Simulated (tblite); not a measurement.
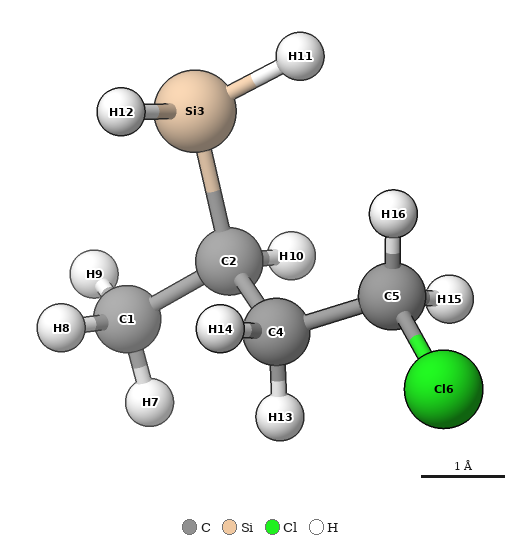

The input geometry (ball-and-stick view, seen at a tilt; atoms are numbered from 1 in the order of the input). Bond lengths as drawn: C–C 1.54 to 1.55 Å, C–Cl 1.78 Å, C–H 1.08 to 1.10 Å, C–Si 1.93 Å and H–Si 1.48 to 1.49 Å.

# Geometry relaxation, with input and output: C4H10ClSi (part 1 of 2)

C4H10ClSi, multiplicity 2, computed with GFN2-xTB geometry optimisation, gas phase (tblite 0.8.0).

It belongs to a series of runs on one base structure; here: H removed from Si.

**Input file**
```
{"job": {"kind": "relax", "xc": "GFN2-xTB", "basis": "xTB"}, "charge": 0, "multiplicity": 2}
C      1.748500     0.031000    -1.043900
C      0.452400    -0.452600    -0.358200
Si     0.868800    -1.488500     1.215000
C     -0.481100     0.758700    -0.111600
C     -1.914300     0.353700     0.262300
Cl    -2.943000     1.806200     0.383000
H      1.501200     0.547500    -1.986200
H      2.302100     0.741200    -0.407000
H      2.412800    -0.803800    -1.284800
H     -0.047700    -1.145100    -1.038600
H     -0.407900    -2.073700     1.719900
H      1.405900    -0.582600     2.252100
H     -0.518400     1.359700    -1.007800
H     -0.062600     1.395400     0.681100
H     -2.352200    -0.277700    -0.514600
H     -1.972000    -0.160400     1.227900
```

The first line tells a small driver script what to run in tblite; the rest is the geometry in Å.

Run on 1 CPU thread, shared host.

Launch command:
```bash
OMP_NUM_THREADS=1 python <driver script> task.json out
```

**Log**
```
step      E/eV     max force
  0    -540.82182    1.064
  1    -540.85810    0.812
  2    -540.88452    0.416
  3    -540.89469    0.250
  4    -540.90369    0.245
  5    -540.90951    0.187
  6    -540.91367    0.204
  7    -540.91588    0.139
  8    -540.91704    0.078
  9    -540.91789    0.081
 10    -540.91869    0.061
 11    -540.91940    0.083
 12    -540.92006    0.078
 13    -540.92072    0.065
 14    -540.92139    0.076
 15    -540.92199    0.074
 16    -540.92244    0.050
 17    -540.92275    0.043
 18    -540.92297    0.035
 19    -540.92318    0.037
 20    -540.92341    0.035
 21    -540.92364    0.040
 22    -540.92380    0.030
 23    -540.92391    0.026
 24    -540.92399    0.028
 25    -540.92409    0.030
 26    -540.92421    0.036
 27    -540.92433    0.027
 28    -540.92442    0.029
 29    -540.92452    0.027
 30    -540.92464    0.033
 31    -540.92475    0.027
 32    -540.92482    0.023
 33    -540.92487    0.018
 34    -540.92492    0.022
 35    -540.92500    0.031
 36    -540.92509    0.028
 37    -540.92516    0.020
 38    -540.92522    0.024
 39    -540.92530    0.028
 40    -540.92541    0.036
 41    -540.92556    0.031
 42    -540.92568    0.026
 43    -540.92579    0.028
 44    -540.92590    0.028
 45    -540.92603    0.037
 46    -540.92618    0.029
 47    -540.92628    0.022
 48    -540.92635    0.018
 49    -540.92642    0.022
 50    -540.92648    0.026
 51    -540.92653    0.018
 52    -540.92656    0.014
 53    -540.92658    0.012
 54    -540.92660    0.010
 55    -540.92662    0.013
 56    -540.92665    0.014
 57    -540.92669    0.017
 58    -540.92674    0.024
 59    -540.92681    0.025
 60    -540.92689    0.029
 61    -540.92698    0.026
 62    -540.92707    0.023
 63    -540.92716    0.025
 64    -540.92727    0.023
 65    -540.92742    0.026
 66    -540.92757    0.025
 67    -540.92769    0.022
 68    -540.92779    0.020
 69    -540.92784    0.013
 70    -540.92786    0.013
 71    -540.92788    0.008
```

**Trajectory as extended XYZ (Å, eV, eV/Å), 30 of the 72 frames kept, from step=0 to step=71**
```
16
Properties=species:S:1:pos:R:3:forces:R:3 step=0 energy=-540.82182
C     1.7485    0.0310   -1.0439   -0.1980   0.2830  -0.0850
C     0.4524   -0.4526   -0.3582    0.4260  -0.0010   0.1360
Si    0.8688   -1.4885    1.2150   -0.7680   0.6780   0.2890
C    -0.4811    0.7587   -0.1116    0.0460  -0.5180   0.6410
C    -1.9143    0.3537    0.2623    0.4220  -0.0600  -0.0820
Cl   -2.9430    1.8062    0.3830    0.0030  -0.0170   0.0300
H     1.5012    0.5475   -1.9862    0.1420  -0.1490   0.3240
H     2.3021    0.7412   -0.4070   -0.2890  -0.3310  -0.2160
H     2.4128   -0.8038   -1.2848   -0.1750   0.1330   0.1040
H    -0.0477   -1.1451   -1.0386   -0.1170   0.1080  -0.2310
H    -0.4079   -2.0737    1.7199    0.4650  -0.0300  -0.1390
H     1.4059   -0.5826    2.2521    0.0650  -0.2510  -0.1640
H    -0.5184    1.3597   -1.0078   -0.0440   0.1700  -0.3880
H    -0.0626    1.3954    0.6811   -0.0890  -0.1840  -0.0990
H    -2.3522   -0.2777   -0.5146    0.0280   0.0340   0.0570
H    -1.9720   -0.1604    1.2279    0.0810   0.1340  -0.1760
16
Properties=species:S:1:pos:R:3:forces:R:3 step=2 energy=-540.88452
C     1.7421    0.0367   -1.0454   -0.0470  -0.1680   0.0600
C     0.4649   -0.4548   -0.3551   -0.1640  -0.0250  -0.1130
Si    0.8382   -1.4599    1.2259   -0.2200   0.3520   0.0270
C    -0.4773    0.7446   -0.0997    0.1310   0.1030  -0.2860
C    -1.9002    0.3503    0.2597    0.0160  -0.0180  -0.0480
Cl   -2.9417    1.8047    0.3841    0.0970  -0.0710   0.0080
H     1.5056    0.5437   -1.9766   -0.0350   0.0750  -0.0770
H     2.2914    0.7300   -0.4139   -0.0370   0.0280   0.0710
H     2.4045   -0.7973   -1.2802   -0.0770   0.0210   0.0460
H    -0.0507   -1.1381   -1.0464    0.0330   0.1590  -0.0480
H    -0.3904   -2.0764    1.7149    0.0120  -0.1740   0.0250
H     1.4097   -0.5921    2.2468    0.1440  -0.0120   0.0740
H    -0.5197    1.3603   -1.0149    0.0160  -0.1980   0.1630
H    -0.0653    1.3887    0.6800    0.0110  -0.0780   0.0760
H    -2.3503   -0.2761   -0.5122    0.0560  -0.0030   0.0010
H    -1.9686   -0.1553    1.2215    0.0640   0.0080   0.0210
16
Properties=species:S:1:pos:R:3:forces:R:3 step=5 energy=-540.90951
C     1.7343    0.0321   -1.0435    0.0360   0.0750  -0.0340
C     0.4565   -0.4535   -0.3634   -0.0590   0.0710  -0.0420
Si    0.8037   -1.4147    1.2342    0.0330  -0.0600   0.0470
C    -0.4691    0.7440   -0.1085   -0.1200   0.0480   0.0770
C    -1.8900    0.3478    0.2550   -0.0400  -0.0050   0.0170
Cl   -2.9310    1.7977    0.3854    0.0440   0.0100   0.0000
H     1.5047    0.5471   -1.9762   -0.0180   0.0050  -0.0040
H     2.2811    0.7262   -0.4097   -0.0270   0.0230   0.0740
H     2.3957   -0.7974   -1.2743    0.0140  -0.0980   0.0010
H    -0.0529   -1.1235   -1.0598   -0.0830  -0.0420  -0.1210
H    -0.3837   -2.0977    1.7166   -0.0800  -0.1280   0.0610
H     1.4280   -0.5950    2.2544    0.0980   0.0900   0.1050
H    -0.5180    1.3487   -1.0131    0.0260   0.1110  -0.1480
H    -0.0645    1.3768    0.6848    0.0520  -0.0170  -0.0040
H    -2.3438   -0.2775   -0.5128    0.0400  -0.0520  -0.0410
H    -1.9587   -0.1523    1.2197    0.0840  -0.0300   0.0120
16
Properties=species:S:1:pos:R:3:forces:R:3 step=7 energy=-540.91588
C     1.7339    0.0332   -1.0442   -0.0060   0.0210   0.0030
C     0.4489   -0.4497   -0.3692    0.0340  -0.0370   0.0200
Si    0.7948   -1.4035    1.2397    0.0070  -0.0790   0.0760
C    -0.4726    0.7484   -0.1106   -0.0270   0.0070  -0.0060
C    -1.8899    0.3467    0.2544   -0.0090  -0.0070   0.0000
Cl   -2.9248    1.7960    0.3859   -0.0250   0.0410   0.0100
H     1.5031    0.5492   -1.9773    0.0280  -0.0110   0.0270
H     2.2764    0.7269   -0.4032   -0.0370  -0.0240   0.0090
H     2.3932   -0.8028   -1.2721   -0.0400   0.0120   0.0180
H    -0.0581   -1.1202   -1.0710   -0.0500   0.0030  -0.0390
H    -0.3866   -2.1128    1.7212    0.0410  -0.0210   0.0200
H     1.4400   -0.5904    2.2632   -0.0080   0.0110  -0.0180
H    -0.5159    1.3506   -1.0193   -0.0090   0.1240  -0.0630
H    -0.0609    1.3722    0.6865    0.0180   0.0190  -0.0410
H    -2.3390   -0.2812   -0.5155    0.0250  -0.0310  -0.0030
H    -1.9501   -0.1535    1.2202    0.0580  -0.0290  -0.0120
16
Properties=species:S:1:pos:R:3:forces:R:3 step=10 energy=-540.91869
C     1.7321    0.0336   -1.0428   -0.0310  -0.0380   0.0320
C     0.4466   -0.4519   -0.3696   -0.0450   0.0040   0.0030
Si    0.7940   -1.4072    1.2466    0.0030   0.0190  -0.0560
C    -0.4746    0.7518   -0.1153    0.0360   0.0120  -0.0480
C    -1.8904    0.3467    0.2535    0.0310   0.0230  -0.0220
Cl   -2.9251    1.7985    0.3873   -0.0100  -0.0310   0.0120
H     1.5053    0.5495   -1.9758    0.0080   0.0030   0.0100
H     2.2714    0.7255   -0.3989   -0.0110  -0.0080   0.0200
H     2.3886   -0.8038   -1.2695   -0.0030   0.0020   0.0130
H    -0.0641   -1.1179   -1.0771    0.0080   0.0210   0.0390
H    -0.3841   -2.1213    1.7261    0.0300  -0.0210   0.0300
H     1.4430   -0.5873    2.2644   -0.0290  -0.0090  -0.0330
H    -0.5163    1.3624   -1.0247   -0.0090  -0.0090   0.0560
H    -0.0581    1.3729    0.6820   -0.0060   0.0200  -0.0420
H    -2.3348   -0.2856   -0.5165    0.0000   0.0070   0.0170
H    -1.9408   -0.1571    1.2189    0.0270   0.0060  -0.0290
16
Properties=species:S:1:pos:R:3:forces:R:3 step=12 energy=-540.92006
C     1.7283    0.0316   -1.0396    0.0160  -0.0010   0.0010
C     0.4428   -0.4529   -0.3694   -0.0280   0.0480  -0.0200
Si    0.7921   -1.4070    1.2473   -0.0030   0.0120  -0.0770
C    -0.4733    0.7540   -0.1207   -0.0200   0.0220   0.0280
C    -1.8877    0.3483    0.2511    0.0080   0.0100  -0.0050
Cl   -2.9263    1.7976    0.3892    0.0020  -0.0520   0.0090
H     1.5075    0.5496   -1.9732   -0.0140  -0.0030   0.0150
H     2.2667    0.7231   -0.3949   -0.0030  -0.0050   0.0330
H     2.3850   -0.8041   -1.2665    0.0240  -0.0350   0.0110
H    -0.0678   -1.1147   -1.0786   -0.0100  -0.0250   0.0220
H    -0.3789   -2.1284    1.7314    0.0200  -0.0210   0.0280
H     1.4425   -0.5866    2.2620   -0.0200   0.0030  -0.0190
H    -0.5173    1.3698   -1.0248    0.0060  -0.0310  -0.0030
H    -0.0568    1.3748    0.6757    0.0110   0.0320  -0.0040
H    -2.3321   -0.2878   -0.5157   -0.0080   0.0230   0.0010
H    -1.9324   -0.1585    1.2154    0.0190   0.0230  -0.0190
16
Properties=species:S:1:pos:R:3:forces:R:3 step=15 energy=-540.92199
C     1.7260    0.0285   -1.0352    0.0290   0.0160  -0.0160
C     0.4353   -0.4492   -0.3717    0.0350  -0.0070  -0.0130
Si    0.7895   -1.4069    1.2391   -0.0170  -0.0110   0.0190
C    -0.4735    0.7606   -0.1251   -0.0060   0.0160   0.0190
C    -1.8839    0.3514    0.2476   -0.0200  -0.0140   0.0210
Cl   -2.9291    1.7904    0.3935   -0.0340   0.0080   0.0150
H     1.5092    0.5493   -1.9678    0.0030   0.0000  -0.0020
H     2.2601    0.7188   -0.3850    0.0100  -0.0160   0.0140
H     2.3829   -0.8086   -1.2604    0.0020  -0.0090   0.0180
H    -0.0747   -1.1138   -1.0775   -0.0270  -0.0100  -0.0170
H    -0.3678   -2.1402    1.7420    0.0300  -0.0040  -0.0050
H     1.4380   -0.5853    2.2547   -0.0130   0.0030  -0.0260
H    -0.5180    1.3765   -1.0269    0.0050  -0.0110  -0.0730
H    -0.0535    1.3830    0.6671    0.0060   0.0270   0.0360
H    -2.3296   -0.2876   -0.5151   -0.0030   0.0160  -0.0310
H    -1.9183   -0.1580    1.2092   -0.0010  -0.0030   0.0420
16
Properties=species:S:1:pos:R:3:forces:R:3 step=17 energy=-540.92275
C     1.7271    0.0280   -1.0344   -0.0070  -0.0090   0.0050
C     0.4339   -0.4477   -0.3736    0.0030  -0.0210   0.0080
Si    0.7881   -1.4077    1.2358    0.0000  -0.0010   0.0200
C    -0.4740    0.7646   -0.1259    0.0190  -0.0020  -0.0260
C    -1.8837    0.3519    0.2476    0.0030   0.0020   0.0130
Cl   -2.9327    1.7875    0.3962   -0.0360   0.0150   0.0180
H     1.5099    0.5493   -1.9660    0.0250   0.0060  -0.0130
H     2.2586    0.7162   -0.3798    0.0180  -0.0120  -0.0030
H     2.3828   -0.8113   -1.2568   -0.0030   0.0110   0.0090
H    -0.0789   -1.1142   -1.0775   -0.0020   0.0310  -0.0100
H    -0.3618   -2.1451    1.7461    0.0070  -0.0140  -0.0080
H     1.4350   -0.5844    2.2500   -0.0020   0.0110  -0.0140
H    -0.5179    1.3773   -1.0318   -0.0010  -0.0240  -0.0160
H    -0.0519    1.3884    0.6661   -0.0170   0.0000  -0.0030
H    -2.3290   -0.2860   -0.5168    0.0070   0.0160  -0.0080
H    -1.9132   -0.1577    1.2095   -0.0140  -0.0080   0.0280
16
Properties=species:S:1:pos:R:3:forces:R:3 step=20 energy=-540.92341
C     1.7272    0.0269   -1.0331    0.0000  -0.0020   0.0070
C     0.4328   -0.4480   -0.3742   -0.0150   0.0180   0.0050
Si    0.7861   -1.4077    1.2355    0.0120  -0.0060  -0.0120
C    -0.4732    0.7670   -0.1284   -0.0250  -0.0120   0.0120
C    -1.8828    0.3530    0.2492   -0.0040   0.0180   0.0010
Cl   -2.9394    1.7861    0.4011    0.0080  -0.0180   0.0140
H     1.5142    0.5498   -1.9656    0.0230  -0.0060   0.0090
H     2.2593    0.7121   -0.3760    0.0110  -0.0010  -0.0060
H     2.3824   -0.8127   -1.2528    0.0060  -0.0080  -0.0080
H    -0.0829   -1.1104   -1.0796    0.0080   0.0140  -0.0080
H    -0.3562   -2.1522    1.7485   -0.0140  -0.0200  -0.0050
H     1.4332   -0.5816    2.2450    0.0100   0.0250   0.0100
H    -0.5178    1.3746   -1.0382   -0.0040  -0.0190   0.0160
H    -0.0528    1.3923    0.6638   -0.0070  -0.0040  -0.0340
H    -2.3272   -0.2824   -0.5186    0.0040   0.0110   0.0240
H    -1.9104   -0.1579    1.2121   -0.0110   0.0110  -0.0260
16
Properties=species:S:1:pos:R:3:forces:R:3 step=22 energy=-540.92380
C     1.7272    0.0257   -1.0316    0.0160   0.0050   0.0030
C     0.4310   -0.4473   -0.3741    0.0060   0.0110  -0.0040
Si    0.7860   -1.4086    1.2345    0.0000   0.0000   0.0000
C    -0.4741    0.7678   -0.1297   -0.0220  -0.0020   0.0200
C    -1.8827    0.3551    0.2504   -0.0170   0.0030  -0.0030
Cl   -2.9440    1.7841    0.4058    0.0180  -0.0060   0.0110
H     1.5192    0.5497   -1.9647    0.0090  -0.0080   0.0150
H     2.2609    0.7092   -0.3740    0.0050   0.0040   0.0010
H     2.3824   -0.8141   -1.2506   -0.0030  -0.0160  -0.0060
H    -0.0848   -1.1065   -1.0815    0.0050  -0.0080  -0.0100
H    -0.3532   -2.1584    1.7497    0.0010  -0.0060  -0.0130
H     1.4322   -0.5778    2.2419    0.0020   0.0130   0.0030
H    -0.5182    1.3714   -1.0413   -0.0130   0.0020  -0.0010
H    -0.0540    1.3951    0.6597    0.0130   0.0140  -0.0100
H    -2.3258   -0.2792   -0.5180   -0.0160  -0.0100   0.0110
H    -1.9096   -0.1574    1.2122   -0.0040   0.0060  -0.0180
16
Properties=species:S:1:pos:R:3:forces:R:3 step=24 energy=-540.92399
C     1.7282    0.0253   -1.0306    0.0080  -0.0030   0.0050
C     0.4305   -0.4465   -0.3741    0.0080  -0.0070  -0.0020
Si    0.7864   -1.4092    1.2340   -0.0060   0.0120   0.0070
C    -0.4756    0.7681   -0.1295    0.0090   0.0050  -0.0080
C    -1.8838    0.3562    0.2507   -0.0040  -0.0110  -0.0030
Cl   -2.9449    1.7831    0.4084    0.0050   0.0160   0.0090
H     1.5218    0.5492   -1.9637    0.0020   0.0000   0.0030
H     2.2622    0.7084   -0.3731    0.0070   0.0020   0.0060
H     2.3823   -0.8156   -1.2502   -0.0090  -0.0090   0.0020
H    -0.0850   -1.1053   -1.0826    0.0090  -0.0040  -0.0030
H    -0.3522   -2.1611    1.7492    0.0090   0.0010  -0.0160
H     1.4318   -0.5754    2.2408   -0.0060   0.0000  -0.0060
H    -0.5194    1.3699   -1.0422   -0.0180   0.0070  -0.0050
H    -0.0538    1.3971    0.6573    0.0090   0.0130   0.0030
H    -2.3264   -0.2784   -0.5171   -0.0230  -0.0160  -0.0030
H    -1.9098   -0.1569    1.2114   -0.0030  -0.0080   0.0090
16
Properties=species:S:1:pos:R:3:forces:R:3 step=27 energy=-540.92433
C     1.7308    0.0241   -1.0281   -0.0090  -0.0030  -0.0010
C     0.4305   -0.4455   -0.3746   -0.0060   0.0040   0.0000
Si    0.7855   -1.4073    1.2342    0.0020   0.0100  -0.0090
C    -0.4769    0.7692   -0.1306    0.0080   0.0000  -0.0260
C    -1.8856    0.3564    0.2510    0.0160  -0.0100   0.0080
Cl   -2.9455    1.7836    0.4150    0.0070   0.0110  -0.0010
H     1.5274    0.5485   -1.9611   -0.0030   0.0090  -0.0080
H     2.2656    0.7067   -0.3704    0.0080  -0.0140   0.0060
H     2.3807   -0.8200   -1.2486    0.0000   0.0040   0.0130
H    -0.0837   -1.1035   -1.0854    0.0140   0.0000   0.0130
H    -0.3487   -2.1669    1.7457    0.0000   0.0000  -0.0080
H     1.4304   -0.5705    2.2382   -0.0090   0.0000   0.0040
H    -0.5244    1.3683   -1.0451   -0.0080   0.0070  -0.0040
H    -0.0524    1.4024    0.6527   -0.0180  -0.0140  -0.0080
H    -2.3309   -0.2792   -0.5154   -0.0060   0.0100   0.0040
H    -1.9104   -0.1573    1.2112    0.0030  -0.0140   0.0180
16
Properties=species:S:1:pos:R:3:forces:R:3 step=29 energy=-540.92452
C     1.7317    0.0233   -1.0266    0.0000   0.0090  -0.0080
C     0.4303   -0.4446   -0.3750   -0.0010   0.0140  -0.0050
Si    0.7846   -1.4051    1.2339    0.0060  -0.0040  -0.0090
C    -0.4773    0.7699   -0.1331   -0.0230  -0.0060   0.0000
C    -1.8854    0.3557    0.2518   -0.0020   0.0050   0.0110
Cl   -2.9452    1.7847    0.4191    0.0220  -0.0100  -0.0030
H     1.5306    0.5488   -1.9600   -0.0010   0.0050   0.0010
H     2.2681    0.7042   -0.3681    0.0020  -0.0160   0.0030
H     2.3795   -0.8225   -1.2464    0.0050   0.0030   0.0080
H    -0.0821   -1.1023   -1.0865    0.0020  -0.0120   0.0050
H    -0.3460   -2.1707    1.7429   -0.0040   0.0010  -0.0040
H     1.4289   -0.5676    2.2368   -0.0070   0.0050   0.0130
H    -0.5281    1.3681   -1.0477   -0.0010   0.0050  -0.0100
H    -0.0529    1.4046    0.6492   -0.0180  -0.0160  -0.0120
H    -2.3341   -0.2789   -0.5142    0.0070   0.0190   0.0130
H    -1.9102   -0.1585    1.2124    0.0130  -0.0020  -0.0020
16
Properties=species:S:1:pos:R:3:forces:R:3 step=32 energy=-540.92482
C     1.7334    0.0231   -1.0254    0.0030   0.0030  -0.0010
C     0.4301   -0.4423   -0.3763    0.0020  -0.0100  -0.0050
Si    0.7849   -1.4027    1.2324    0.0020  -0.0020   0.0070
C    -0.4802    0.7702   -0.1372   -0.0050  -0.0050   0.0080
C    -1.8859    0.3552    0.2543   -0.0090   0.0080  -0.0020
Cl   -2.9420    1.7858    0.4248    0.0070   0.0000   0.0070
H     1.5351    0.5500   -1.9585    0.0080   0.0040   0.0040
H     2.2726    0.6990   -0.3645   -0.0040   0.0040   0.0010
H     2.3786   -0.8255   -1.2425    0.0020   0.0050  -0.0100
H    -0.0790   -1.1029   -1.0869   -0.0100  -0.0120  -0.0080
H    -0.3431   -2.1751    1.7378    0.0010   0.0050  -0.0040
H     1.4249   -0.5628    2.2364   -0.0120  -0.0010   0.0100
H    -0.5342    1.3681   -1.0522   -0.0020  -0.0120  -0.0050
H    -0.0558    1.4062    0.6430   -0.0020   0.0050   0.0040
H    -2.3386   -0.2765   -0.5108    0.0010  -0.0010   0.0010
H    -1.9084   -0.1609    1.2142    0.0200   0.0080  -0.0080
16
Properties=species:S:1:pos:R:3:forces:R:3 step=34 energy=-540.92492
C     1.7341    0.0232   -1.0252   -0.0060  -0.0070   0.0040
C     0.4300   -0.4422   -0.3770   -0.0050  -0.0130   0.0010
Si    0.7854   -1.4023    1.2322    0.0000   0.0050   0.0020
C    -0.4816    0.7699   -0.1380    0.0190  -0.0010  -0.0110
C    -1.8867    0.3557    0.2550    0.0110  -0.0050  -0.0070
Cl   -2.9403    1.7861    0.4270   -0.0090   0.0160   0.0110
H     1.5370    0.5508   -1.9579    0.0060   0.0080  -0.0020
H     2.2737    0.6978   -0.3633   -0.0050   0.0080   0.0030
H     2.3786   -0.8259   -1.2422    0.0020   0.0060  -0.0120
H    -0.0787   -1.1041   -1.0874   -0.0020   0.0000   0.0000
H    -0.3423   -2.1760    1.7360   -0.0010   0.0030  -0.0020
H     1.4227   -0.5613    2.2373   -0.0130  -0.0020   0.0080
H    -0.5363    1.3672   -1.0538   -0.0010  -0.0160   0.0020
H    -0.0570    1.4070    0.6413    0.0000   0.0040   0.0030
H    -2.3399   -0.2758   -0.5096   -0.0070  -0.0080  -0.0060
H    -1.9063   -0.1610    1.2141    0.0110   0.0030   0.0060
```

The GFN2-xTB geometry optimisation behind this (16 atoms in its input) took 0.38 s of wall time on one thread of Arm Neoverse V2, with a peak memory of 0.18 GiB. The machine was shared with other jobs, which can slow a run.
